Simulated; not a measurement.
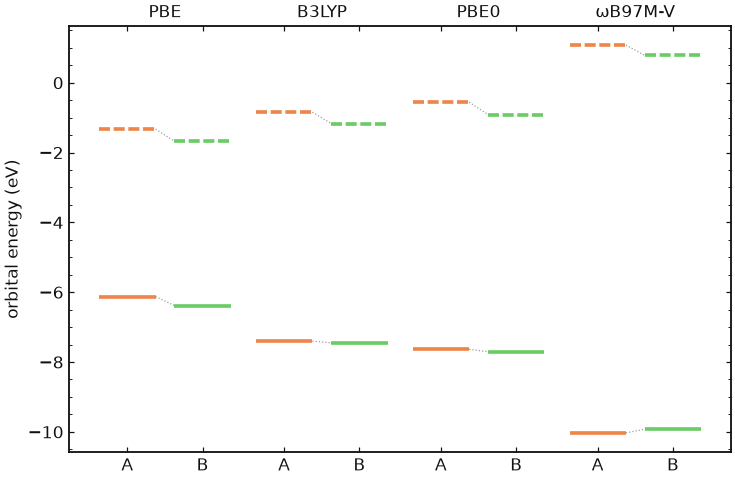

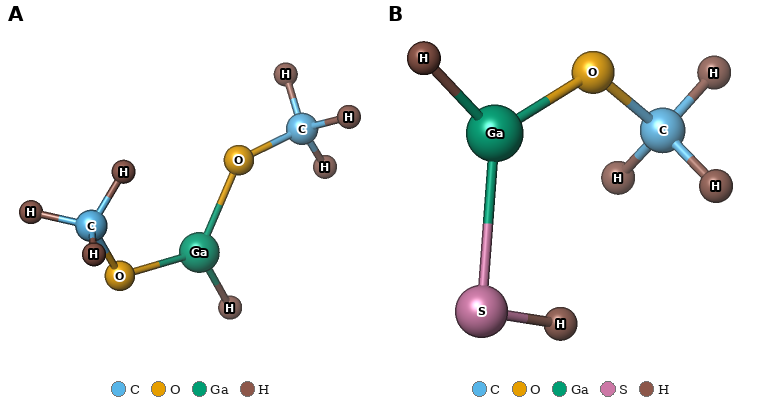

One change: A, C₂H₇GaO₂ (SMILES C[O][GaH][O]C), becomes B, CH₅GaOS (SMILES C[O][GaH][SH]). CH₃O (bound through O) on Ga is replaced by SH. HOMO (solid) and LUMO (dashed) computed in def2-TZVPP at PBE0-D4/def2-TZVP geometries, both minima by their frequencies, gas phase. Empty levels above zero depend strongly on the basis.

What does the change do to HOMO and LUMO?

Answer. PBE: the HOMO falls by 0.26 eV, the LUMO falls by 0.35 eV, and the separation goes from 4.79 to 4.71 eV. B3LYP: the HOMO falls by 0.05 eV, the LUMO falls by 0.32 eV, and the separation goes from 6.55 to 6.28 eV. PBE0: the HOMO falls by 0.07 eV, the LUMO falls by 0.36 eV, and the separation goes from 7.08 to 6.79 eV. ωB97M-V: the HOMO rises by 0.10 eV, the LUMO falls by 0.30 eV, and the separation goes from 11.11 to 10.71 eV.

Do the functionals agree on the effect?

Answer. Not on every direction; the HOMO shift lies between −0.26 and 0.10 eV and the LUMO shift between −0.36 and −0.30 eV, while the separations themselves differ by up to 6.3 eV between functionals.

Caveats: one conformer of each flexible molecule.
